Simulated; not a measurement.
CH4AlLiSn (triplet)

Input

```
crystal:
  periodic: [false, false, false]
  atoms:
    - {symbol: C, position_ang: [-0.443811, 0.954018, -1.385959]}
    - {symbol: Al, position_ang: [-0.237748, 0.130385, 0.505175]}
    - {symbol: Li, position_ang: [-2.454500, 0.756923, -0.513393]}
    - {symbol: Sn, position_ang: [-2.458783, -0.322876, 2.023379]}
    - {symbol: H, position_ang: [1.334575, -0.081229, 0.680785]}
    - {symbol: H, position_ang: [0.057445, 0.238491, -2.062799]}
    - {symbol: H, position_ang: [-1.348112, 1.274721, -1.954139]}
    - {symbol: H, position_ang: [0.197723, 1.853823, -1.374364]}
basis:
  gaussian:
    orbitals: def2-TZVPD
magnetization:
  spin_polarized: true
  initial_magnetization: 2
hamiltonian:
  xc: {name: PBE0}
output:
  forces: true
  orbitals: {seedname: orbitals}
```

Launched as:

```sh
dft run input.yaml --threads 2 --pin off --max-ram 4350MiB --events-out events.jsonl --progress --plain --runs-dir runs
```

Geometry: B3LYP-D3(BJ)/def2-SVP; core potentials replace the inner electrons of Sn.

Theory: isolated molecule in a Gaussian basis; Kohn-Sham density functional theory, functional PBE0.

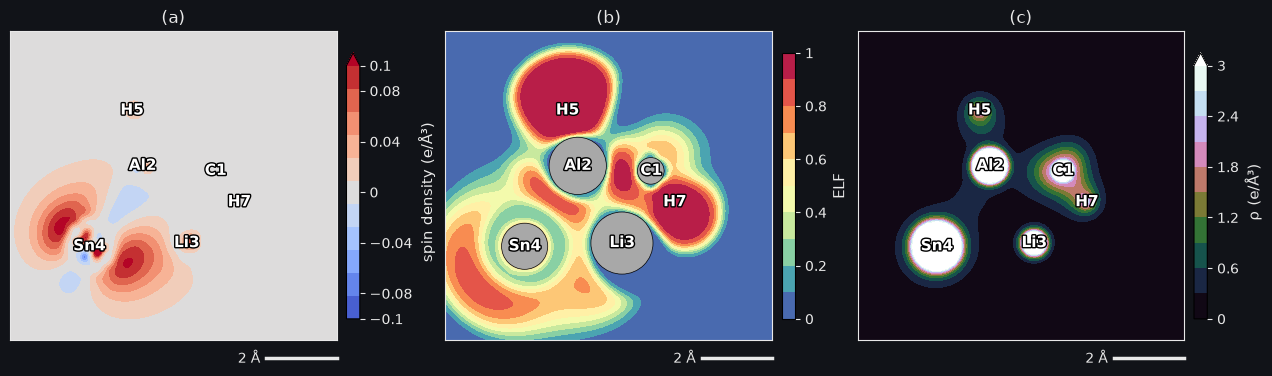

Figure 1. (a) spin density; (b) ELF; (c) electron density on the plane of atoms Al2, C1 and Li3. Grey discs cover the atomic cores in the ELF map.

**Interpret the plot.**

The section cuts through C, Al, Li, Sn and H sites.
C–Al (2.07 Å): the density is about 0.57 e/Å³ at the midpoint; the ELF peaks at about 0.95 between the atoms (a polar covalent bond).
C–Li (2.20 Å): ρ is about 0.3 e/Å³ halfway; the ELF peaks at about 0.80 in the valence shell of C, 0.8 Å from its nucleus, and is about 0.65 at the midpoint.
Al–Sn (2.73 Å): ρ is about 0.36 e/Å³ halfway; the ELF peaks at about 0.85 between the atoms; localised, covalent bonding.
C–H (1.12 Å): the density is about 1.8 e/Å³ at the midpoint; the ELF climbs to about 1 towards the hydrogen, as it does in any bond to H: an ordinary covalent bond to hydrogen.
Al–H (1.60 Å): ρ is about 0.53 e/Å³ halfway; the ELF climbs to about 1 towards the hydrogen.
The unpaired spin (2 electrons) lies mostly on Sn4 (about 1.4), Al2 (about 0.3) and Li3 (about 0.3), in electrons by Hirshfeld's partition.

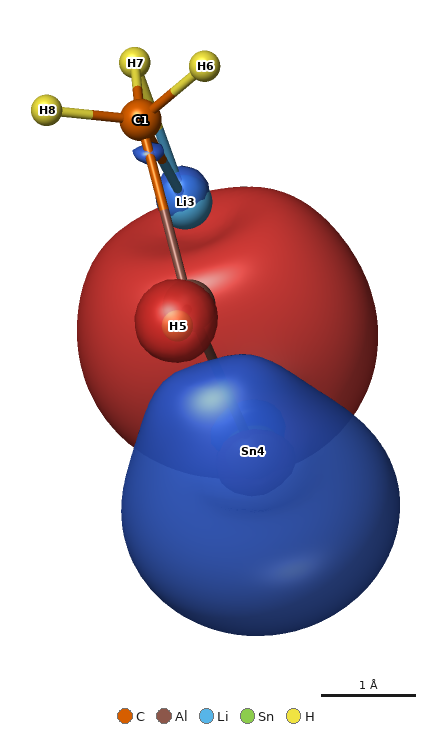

Figure 2. The HOMO−1 (α) at ±0.1 Å⁻³ᐟ² (red and blue are the two phases), seen at an oblique angle.

**Where does this orbital lie, and at what energy?**

By Hirshfeld shares it lies mainly on Sn4 (about 70 %) and Li3 (about 15 %). Its energy is −5.09 eV.

Time and hardware: the run behind this (8 atoms in its input) took 9.9 s (wall time) on 2 threads of Arm Neoverse V2. The host was shared, and the program was a development build.
